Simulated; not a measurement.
# P on Pd(111): change of the work function, part 2 of 4

Aim: the work function of Pd(111) at several coverages of P (fcc site), and the dipole that each adsorbate carries.

Plane-wave DFT, PBE, built-in PAW.

So far, work function, upper face (eV): step 2 (the clean slab) 5.27.

## (3) The covered slab, k-mesh 4×4×1, coverage 0.111 ML

System of this step: PPd36 (P/Pd(111)). The cell holds 37 atoms: 36 Pd and 1 P. Its edges and angles: a = 8.252 Å, b = 8.252 Å, c = 26.818 Å, α = 90.0°, β = 90.0°, γ = 60.0°. Vacuum lies along c.

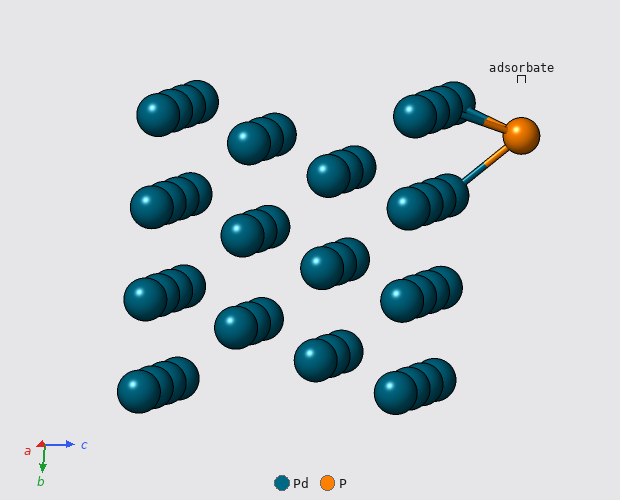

The cell of this step (palladium blue, phosphorus orange). Bonds to atoms that aren't drawn are left out. Some periodic images of atoms are drawn too.

The clean slab as it ended is repeated in the plane and the adsorbate is set on one face; the cell's size fixes the coverage, and the k-mesh shrinks with it to keep the sampling density about even. Adsorbate and upper layers relax, since the dipole depends on the height.

The input, input.yaml:

```yaml
crystal:
  lattice:
    - [8.2519361365, 0.0, 0.0]
    - [4.1259680682, 7.1463863246, 0.0]
    - [0.0, 0.0, 26.8179875262]
  atoms:
    - { symbol: Pd, position: [0.0, 0.0, 0.3355956517] }
    - { symbol: Pd, position: [0.1111111111, 0.1111111111, 0.4193414042] }
    - { symbol: Pd, position: [0.2222222222, 0.2222222222, 0.5048807176] }
    - { symbol: Pd, position: [0.0, 0.0, 0.5907833437] }
    - { symbol: Pd, position: [0.0, 0.3333333333, 0.3355956517] }
    - { symbol: Pd, position: [0.1111111111, 0.4444444444, 0.4193414042] }
    - { symbol: Pd, position: [0.2222222222, 0.5555555556, 0.5048807176] }
    - { symbol: Pd, position: [0.0, 0.3333333333, 0.5907833437] }
    - { symbol: Pd, position: [0.0, 0.6666666667, 0.3355956517] }
    - { symbol: Pd, position: [0.1111111111, 0.7777777778, 0.4193414042] }
    - { symbol: Pd, position: [0.2222222222, 0.8888888889, 0.5048807176] }
    - { symbol: Pd, position: [0.0, 0.6666666667, 0.5907833437] }
    - { symbol: Pd, position: [0.3333333333, 0.0, 0.3355956517] }
    - { symbol: Pd, position: [0.4444444444, 0.1111111111, 0.4193414042] }
    - { symbol: Pd, position: [0.5555555556, 0.2222222222, 0.5048807176] }
    - { symbol: Pd, position: [0.3333333333, 0.0, 0.5907833437] }
    - { symbol: Pd, position: [0.3333333333, 0.3333333333, 0.3355956517] }
    - { symbol: Pd, position: [0.4444444444, 0.4444444444, 0.4193414042] }
    - { symbol: Pd, position: [0.5555555556, 0.5555555556, 0.5048807176] }
    - { symbol: Pd, position: [0.3333333333, 0.3333333333, 0.5907833437] }
    - { symbol: Pd, position: [0.3333333333, 0.6666666667, 0.3355956517] }
    - { symbol: Pd, position: [0.4444444444, 0.7777777778, 0.4193414042] }
    - { symbol: Pd, position: [0.5555555556, 0.8888888889, 0.5048807176] }
    - { symbol: Pd, position: [0.3333333333, 0.6666666667, 0.5907833437] }
    - { symbol: Pd, position: [0.6666666667, 0.0, 0.3355956517] }
    - { symbol: Pd, position: [0.7777777778, 0.1111111111, 0.4193414042] }
    - { symbol: Pd, position: [0.8888888889, 0.2222222222, 0.5048807176] }
    - { symbol: Pd, position: [0.6666666667, 0.0, 0.5907833437] }
    - { symbol: Pd, position: [0.6666666667, 0.3333333333, 0.3355956517] }
    - { symbol: Pd, position: [0.7777777778, 0.4444444444, 0.4193414042] }
    - { symbol: Pd, position: [0.8888888889, 0.5555555556, 0.5048807176] }
    - { symbol: Pd, position: [0.6666666667, 0.3333333333, 0.5907833437] }
    - { symbol: Pd, position: [0.6666666667, 0.6666666667, 0.3355956517] }
    - { symbol: Pd, position: [0.7777777778, 0.7777777778, 0.4193414042] }
    - { symbol: Pd, position: [0.8888888889, 0.8888888889, 0.5048807176] }
    - { symbol: Pd, position: [0.6666666667, 0.6666666667, 0.5907833437] }
    - { symbol: P, position: [0.1111111111, 0.1111111111, 0.6644043483] }
kpoints:
  mp_grid: { grid: [4, 4, 1] }
hamiltonian:
  xc: pbe
scf:
  occupations: { method: fermi_dirac, width: 0.1 }
  convergence: { dr2_threshold: 1.0e-08 }
efield:
  axis: 3
  dipole_correction: true
  ramp_position: 0.97
  ramp_width: 0.06
relax:
  f_tol: 0.02
  max_steps: 60
  constraints:
    - { sites: [0, 1, 4, 5, 8, 9, 12, 13, 16, 17, 20, 21, 24, 25, 28, 29, 32, 33] }
output:
  write_potential: true
  write_density: true
  volumetric_format: npy
```

Launch:

```console
> dft run input.yaml --threads 4 --pin off --max-ram 16384MiB --backend cpu --events-out ev --progress --plain --runs-dir out
```

Numbers of over 12 decimals in the logs are rounded to 6 here.

The log of the run:

```text
[...]
Crystal: 37 atoms, lattice volume = 1581.498 Å³
Basis set: ecut = 420 eV, 30839 PW (Γ), exchange–correlation on 120×120×360 points (8 copies of the dense FFT grid, shifted against one another)
Bands: 392, of which v1, the nominal top of the filled ones, is band 327 counted from 1 (326 counted from 0)
Symmetry: 6 space group operations
[...]
k-points: 4 of 16 (time reversal used)
[...]
SCF iter   1: F=—  HF=-251770.567296 eV  |F-HF|=—  |Δ(HF+E_count)|=         —  Δρ=9.71e-3  dr2=1.18e1  ethr=1.77e-3  p=0.054 e·Å  D=6.23e-3 V/Å  ΔV_dip=-0.17 eV  dr2_dipole=7.32e-1  V_vac-E_F(+/−)=4.77/4.94 eV  ⟨swp⟩=7.2  Hψ=6758  notcnv=0  defer=94
[...]
SCF iter  14: F=-251770.281333 eV  HF=-251770.281333 eV  |F-HF|=4.79e-8  |Δ(HF+E_count)|=   2.82e-9  Δρ=4.26e-7  dr2=5.65e-9  ethr=1.53e-12  p=0.020 e·Å  D=2.32e-3 V/Å  ΔV_dip=-0.06 eV  dr2_dipole=1.13e-11  V_vac-E_F(+/−)=5.17/5.23 eV  ⟨swp⟩=8.0  Hψ=9079  notcnv=0
SCF 1 converged in 14 iterations: F = -251770.281333 eV  dr2 = 5.65e-9
[...]
relax step   1: F+E_penalty+E_count = -251770.28133275 eV  Δ(F+E_penalty+E_count) = +0.000e0 eV  max|allowed force component| = 3.793e0 eV/Å  Δτ_max = 0.0000 Å  (14 SCF iters, accepted)
[...]
SCF iter  12: F=-251771.058767 eV  HF=-251771.058767 eV  |F-HF|=3.13e-8  |Δ(HF+E_count)|=   3.24e-8  Δρ=5.20e-7  dr2=7.60e-9  ethr=1.53e-12  p=0.021 e·Å  D=2.43e-3 V/Å  ΔV_dip=-0.07 eV  dr2_dipole=9.43e-11  V_vac-E_F(+/−)=5.17/5.23 eV  ⟨swp⟩=8.2  Hψ=9169  notcnv=0
SCF 2 converged in 12 iterations: F = -251771.058767 eV  dr2 = 7.60e-9
relax step   2: F+E_penalty+E_count = -251771.05876695 eV  Δ(F+E_penalty+E_count) = -7.774e-1 eV  max|allowed force component| = 2.265e0 eV/Å  Δτ_max = 0.1949 Å  (12 SCF iters, accepted)
SCF iter   1: F=—  HF=-251771.313043 eV  |F-HF|=—  |Δ(HF+E_count)|=         —  Δρ=2.46e-3  dr2=7.96e-2  ethr=1.40e-4  p=0.021 e·Å  D=2.43e-3 V/Å  ΔV_dip=-0.07 eV  dr2_dipole=5.04e-4  V_vac-E_F(+/−)=5.17/5.24 eV  ⟨swp⟩=5.8  Hψ=5922  notcnv=0  defer=151
[...]
SCF iter  12: F=-251771.296466 eV  HF=-251771.296466 eV  |F-HF|=1.70e-8  |Δ(HF+E_count)|=   2.99e-8  Δρ=4.04e-7  dr2=5.33e-9  ethr=1.53e-12  p=0.020 e·Å  D=2.25e-3 V/Å  ΔV_dip=-0.06 eV  dr2_dipole=5.55e-11  V_vac-E_F(+/−)=5.18/5.24 eV  ⟨swp⟩=8.0  Hψ=8924  notcnv=0
SCF 3 converged in 12 iterations: F = -251771.296466 eV  dr2 = 5.33e-9
relax step   3: F+E_penalty+E_count = -251771.29646641 eV  Δ(F+E_penalty+E_count) = -2.377e-1 eV  max|allowed force component| = 4.185e-1 eV/Å  Δτ_max = 0.1948 Å  (12 SCF iters, accepted)
[...]
relax step   4: F+E_penalty+E_count = -251771.30970759 eV  Δ(F+E_penalty+E_count) = -1.324e-2 eV  max|allowed force component| = 1.508e-1 eV/Å  Δτ_max = 0.0357 Å  (12 SCF iters, accepted)
SCF iter   1: F=—  HF=-251771.311618 eV  |F-HF|=—  |Δ(HF+E_count)|=         —  Δρ=5.28e-4  dr2=4.32e-3  ethr=4.07e-6  p=0.013 e·Å  D=1.53e-3 V/Å  ΔV_dip=-0.04 eV  dr2_dipole=6.10e-5  V_vac-E_F(+/−)=5.20/5.24 eV  ⟨swp⟩=3.5  Hψ=3352  notcnv=0  defer=150
[...]
SCF iter  10: F=-251771.312190 eV  HF=-251771.312190 eV  |F-HF|=1.15e-8  |Δ(HF+E_count)|=   3.77e-8  Δρ=2.39e-7  dr2=1.97e-9  ethr=1.53e-12  p=0.015 e·Å  D=1.73e-3 V/Å  ΔV_dip=-0.05 eV  dr2_dipole=2.94e-12  V_vac-E_F(+/−)=5.19/5.24 eV  ⟨swp⟩=7.8  Hψ=8686  notcnv=0
SCF 5 converged in 10 iterations: F = -251771.312190 eV  dr2 = 1.97e-9
[...]
relax step   5: F+E_penalty+E_count = -251771.31218994 eV  Δ(F+E_penalty+E_count) = -2.482e-3 eV  max|allowed force component| = 5.426e-3 eV/Å  Δτ_max = 0.0101 Å  (10 SCF iters, accepted)
NSCF: frozen V_eff on 4 k-points
[...]
WARN: The output density's exchange-correlation potential varies sharply where the density is thin. Do not read a vacuum level from v_tot or v_xc, or from such a field of the output density. On a cell that repeats whose density bears no net charge and no dipole along the vacuum's axis use v_es (v_loc + v_h of the components); under efield.dipole_correction with no amplitude use v_es + v_field, which holds any externa [...]
SCF converged after 10 iterations
Free energy (F): -251771.312190 eV
[...]
Internal energy: -251769.045097 eV  (E = F + TS)
E sigma→0 (E₀):  -251770.178643 eV
Entropy (-TS):   -2.267093 eV (-61.273 meV/atom)
Fermi energy:    3.337100 eV
Dipole field:    D = 0.001735 V/Å  (p = 0.015162 e·Å, saw-weighted, corrected)
Work function:   Φ+ = 5.1903 eV   Φ− = 5.2369 eV
[...]
--- Forces (eV/Å), atoms counted from 1 ---
  atom   1  Pd     0.00829697     0.00479026    -0.29600101
  atom   2  Pd     0.00000000     0.00000000     0.40748087
  atom   3  Pd     0.00038426     0.00022185    -0.00245511
  atom   4  Pd    -0.00253386    -0.00146293    -0.00053979
  atom   5  Pd     0.00000000    -0.00958051    -0.29600101
  atom   6  Pd     0.00326241     0.00727561     0.32872299
  atom   7  Pd    -0.00006924     0.00003997     0.00195169
  atom   8  Pd    -0.00000000     0.00292585    -0.00053979
  atom   9  Pd    -0.01557844     0.00899422    -0.32555073
  atom  10  Pd    -0.00466966    -0.00646314     0.32872299
  atom  11  Pd     0.00000000    -0.00044370    -0.00245511
  atom  12  Pd     0.00071426    -0.00041238    -0.00161169
  atom  13  Pd    -0.00829697     0.00479026    -0.29600101
  atom  14  Pd     0.00793207    -0.00081247     0.32872299
  atom  15  Pd     0.00000000    -0.00007995     0.00195169
  atom  16  Pd     0.00253386    -0.00146293    -0.00053979
  atom  17  Pd     0.01068364     0.00616821    -0.30668688
  atom  18  Pd     0.00000000     0.00000000     0.31677417
  atom  19  Pd     0.00006924     0.00003997     0.00195169
  atom  20  Pd    -0.00108777    -0.00062802    -0.00028225
  atom  21  Pd     0.00000000    -0.01233641    -0.30668688
  atom  22  Pd     0.00466966    -0.00646314     0.32872299
  atom  23  Pd     0.00021928    -0.00012660     0.00137907
  atom  24  Pd    -0.00000000     0.00125605    -0.00028225
  atom  25  Pd     0.00000000    -0.01798844    -0.32555073
  atom  26  Pd    -0.00793207    -0.00081247     0.32872299
  atom  27  Pd    -0.00038426     0.00022185    -0.00245511
  atom  28  Pd    -0.00000000     0.00082476    -0.00161169
  atom  29  Pd    -0.01068364     0.00616821    -0.30668688
  atom  30  Pd    -0.00326241     0.00727561     0.32872299
  atom  31  Pd    -0.00000000     0.00025320     0.00137907
  atom  32  Pd     0.00108777    -0.00062802    -0.00028225
  atom  33  Pd     0.01557844     0.00899422    -0.32555073
  atom  34  Pd    -0.00000000     0.00000000     0.08734886
  atom  35  Pd    -0.00021928    -0.00012660     0.00137907
  atom  36  Pd    -0.00071426    -0.00041238    -0.00161169
  atom  37  P     -0.00000000    -0.00000000     0.00542581
  max |Σ_I F_I| component: 2.24e-5 eV/Å
--- Band table (eV) ---
  k-point 0: bands = [... 323 lower, 3.0342, 3.0342, 3.0775, 3.0775, 3.0946, 3.0957, 3.1406, 3.1406, ... 61 higher]
  k-point 1: bands = [... 323 lower, 3.1807, 3.1994, 3.2152, 3.2591, 3.3069, 3.3156, 3.3241, 3.3431, ... 61 higher]
  k-point 2: bands = [... 323 lower, 3.2872, 3.2909, 3.3395, 3.4024, 3.4531, 3.4711, 3.4768, 3.4834, ... 61 higher]
  k-point 3: bands = [... 323 lower, 3.2801, 3.3176, 3.3432, 3.3533, 3.3685, 3.3920, 3.4635, 3.4802, ... 61 higher]
--- Relaxed structure (5 steps of the walk, 5 accepted, 0 SCFs on fresh bases) ---
  F+E_penalty+E_count = -251771.31218994 eV   max|allowed force component| = 5.426e-3 eV/Å
  atoms:
    - { symbol: Pd, position: [1.1111113280699722e-11, 1.1111113280699718e-11, 0.3355956517] }
    - { symbol: Pd, position: [0.111111, 0.111111, 0.4193414042] }
    - { symbol: Pd, position: [0.222160, 0.222160, 0.505417] }
    - { symbol: Pd, position: [-0.00336237, -0.00336237, 0.593454] }
    - { symbol: Pd, position: [1.1111112030448567e-11, 0.333333, 0.3355956517] }
    - { symbol: Pd, position: [0.111111, 0.444444, 0.4193414042] }
    - { symbol: Pd, position: [0.222120, 0.555607, 0.504971] }
    - { symbol: Pd, position: [-0.00336237, 0.340058, 0.593454] }
    - { symbol: Pd, position: [-2.2222168549745902e-11, 0.666667, 0.3355956517] }
    - { symbol: Pd, position: [0.111111, 0.777778, 0.4193414042] }
    - { symbol: Pd, position: [0.222160, 0.889012, 0.505417] }
    - { symbol: Pd, position: [-5.4298617080561495e-5, 0.666694, 0.591157] }
    - { symbol: Pd, position: [0.333333, 1.1111113280699718e-11, 0.3355956517] }
    - { symbol: Pd, position: [0.444444, 0.111111, 0.4193414042] }
    - { symbol: Pd, position: [0.555607, 0.222120, 0.504971] }
    - { symbol: Pd, position: [0.340058, -0.00336237, 0.593454] }
    - { symbol: Pd, position: [0.333333, 0.333333, 0.3355956517] }
    - { symbol: Pd, position: [0.444444, 0.444444, 0.4193414042] }
    - { symbol: Pd, position: [0.555607, 0.555607, 0.504971] }
    - { symbol: Pd, position: [0.334821, 0.334821, 0.591178] }
    - { symbol: Pd, position: [0.333333, 0.666667, 0.3355956517] }
    - { symbol: Pd, position: [0.444444, 0.777778, 0.4193414042] }
    - { symbol: Pd, position: [0.555693, 0.888820, 0.505131] }
    - { symbol: Pd, position: [0.334821, 0.663692, 0.591178] }
    - { symbol: Pd, position: [0.666667, -2.22222043069289e-11, 0.3355956517] }
    - { symbol: Pd, position: [0.777778, 0.111111, 0.4193414042] }
    - { symbol: Pd, position: [0.889012, 0.222160, 0.505417] }
    - { symbol: Pd, position: [0.666694, -5.429861708056704e-5, 0.591157] }
    - { symbol: Pd, position: [0.666667, 0.333333, 0.3355956517] }
    - { symbol: Pd, position: [0.777778, 0.444444, 0.4193414042] }
    - { symbol: Pd, position: [0.888820, 0.555693, 0.505131] }
    - { symbol: Pd, position: [0.663692, 0.334821, 0.591178] }
    - { symbol: Pd, position: [0.666667, 0.666667, 0.3355956517] }
    - { symbol: Pd, position: [0.777778, 0.777778, 0.4193414042] }
    - { symbol: Pd, position: [0.888820, 0.888820, 0.505131] }
    - { symbol: Pd, position: [0.666694, 0.666694, 0.591157] }
    - { symbol: P, position: [0.111111, 0.111111, 0.649470] }
```

It took 12 min on 4 threads of Arm Neoverse V1, shared host; peak memory 10 GiB.

Relaxation path:

```tsv
step	energy less that of the first step (eV)	largest force component (eV/Å)
1	0.0000	3.7932
2	-0.7774	2.2651
3	-1.0151	0.4185
4	-1.0284	0.1508
5	-1.0309	0.0054
```

The run keeps the 6 symmetry operations that it works with, so distortions that break them were not tested.

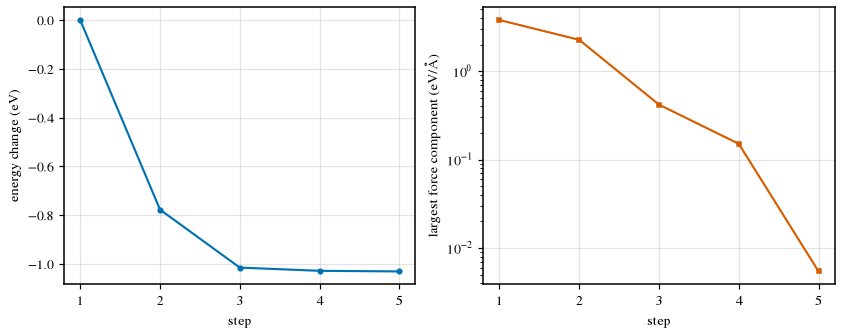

Energy and largest force along the relaxation.

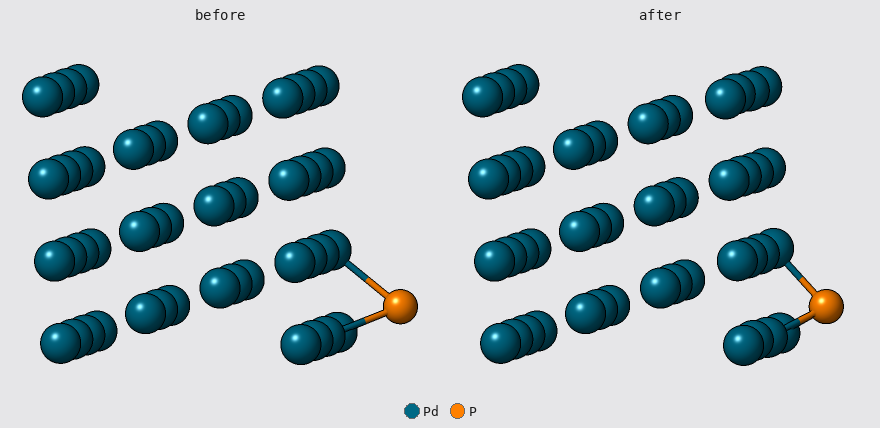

Before and after, at one scale. Bonds to atoms that aren't drawn are left out.

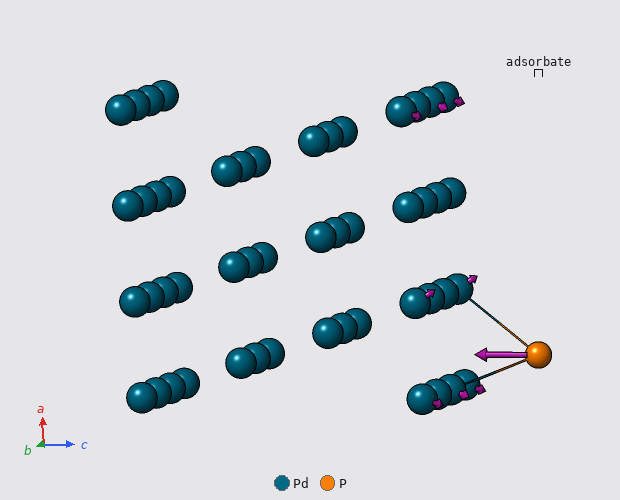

Displacements in the relaxation, exaggerated; the longest in the cell stands for 0.40 Å. Bonds to atoms that aren't drawn are left out. Some periodic images of atoms are drawn too.

The atoms that moved most (Å):

```tsv
atom	dx	dy	dz	length
P37	0.000	0.000	-0.400	0.400
Pd16	0.042	-0.024	0.072	0.086
Pd4	-0.042	-0.024	0.072	0.086
Pd8	0.000	0.048	0.072	0.086
Pd20	0.018	0.011	0.011	0.024
Pd24	0.000	-0.021	0.011	0.024
Pd32	-0.018	0.011	0.011	0.024
Pd11	0.000	0.001	0.014	0.014
```

The relaxed structure:

```xyz
37
Lattice="8.2519 0.0000 0.0000 4.1260 7.1464 0.0000 0.0000 0.0000 26.8180" Properties=species:S:1:pos:R:3
Pd    0.0000    0.0000    9.0000
Pd    1.3753    0.7940   11.2459
Pd    2.7499    1.5876   13.5543
Pd   -0.0416   -0.0240   15.9152
Pd    1.3753    2.3821    9.0000
Pd    2.7506    3.1762   11.2459
Pd    4.1253    3.9706   13.5423
Pd    1.3753    2.4302   15.9152
Pd    2.7506    4.7643    9.0000
Pd    4.1260    5.5583   11.2459
Pd    5.5013    6.3532   13.5543
Pd    2.7503    4.7645   15.8536
Pd    2.7506    0.0000    9.0000
Pd    4.1260    0.7940   11.2459
Pd    5.5013    1.5874   13.5423
Pd    2.7923   -0.0240   15.9152
Pd    4.1260    2.3821    9.0000
Pd    5.5013    3.1762   11.2459
Pd    6.8772    3.9706   13.5423
Pd    4.1444    2.3928   15.8542
Pd    5.5013    4.7643    9.0000
Pd    6.8766    5.5583   11.2459
Pd    8.2528    6.3519   13.5466
Pd    5.5013    4.7430   15.8542
Pd    5.5013    0.0000    9.0000
Pd    6.8766    0.7940   11.2459
Pd    8.2527    1.5876   13.5543
Pd    5.5013   -0.0004   15.8536
Pd    6.8766    2.3821    9.0000
Pd    8.2519    3.1762   11.2459
Pd    9.6273    3.9712   13.5466
Pd    6.8582    2.3928   15.8542
Pd    8.2519    4.7643    9.0000
Pd    9.6273    5.5583   11.2459
Pd   11.0017    6.3519   13.5466
Pd    8.2523    4.7645   15.8536
P     1.3753    0.7940   17.4175
```

This step gave:

- energy at zero smearing: -251770.1786 eV
- work function, upper face: 5.190 eV
- work function, lower face: 5.237 eV
- dipole along the normal: 0.01516 e·Å
- step between the vacuum levels: -0.04653 eV

Running mean over 2.246 Å of the planar mean; the ramp of the sawtooth is left out. The electron's electrostatic potential energy less the Fermi level by z:

```tsv
z (Å)	electron's electrostatic potential energy less the Fermi level (eV)
4	5.24
6	5.18
8	-3.11
10	-8.48
12	-8.18
14	-8.25
16	-8.52
18	3.41
20	5.17
22	5.19
```

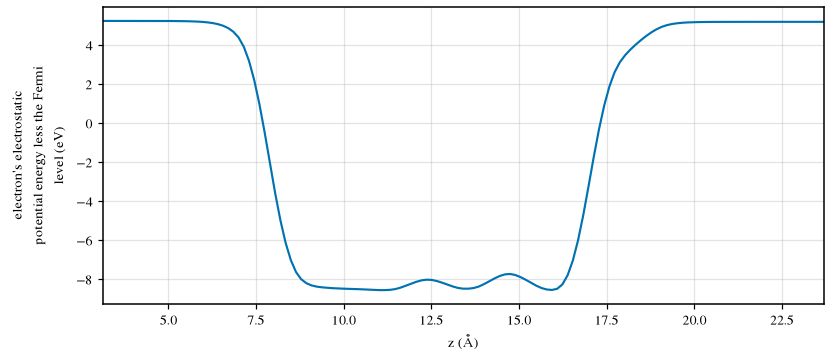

Electron's electrostatic potential energy less the Fermi level, plotted against z.

The relaxation took 5 steps and lowered the energy by 1.0 eV; the largest force on the free atoms ends at 0.0054 eV/Å.

The covered face has 5.19 eV, -0.08 eV against the clean one; the bare back face has moved by -0.01 eV, a measure of how thin the slab is.

[end of part 2 of 4]

[Logs are printed without paths, hosts, clocks, repeated set-up lines and the standing remarks that a program may print on its own settings, such as how far it seeks lower states.]

[Hosts, paths, dates, database ids (printed as entryN), source tags and the programs' standing remarks are cut or masked in the printed files.]

[Maps of the electrostatic potential energy from the program leave out the sawtooth potential of an applied field or a dipole correction, so their vacuum need not be flat; planar profiles and work functions include it.]
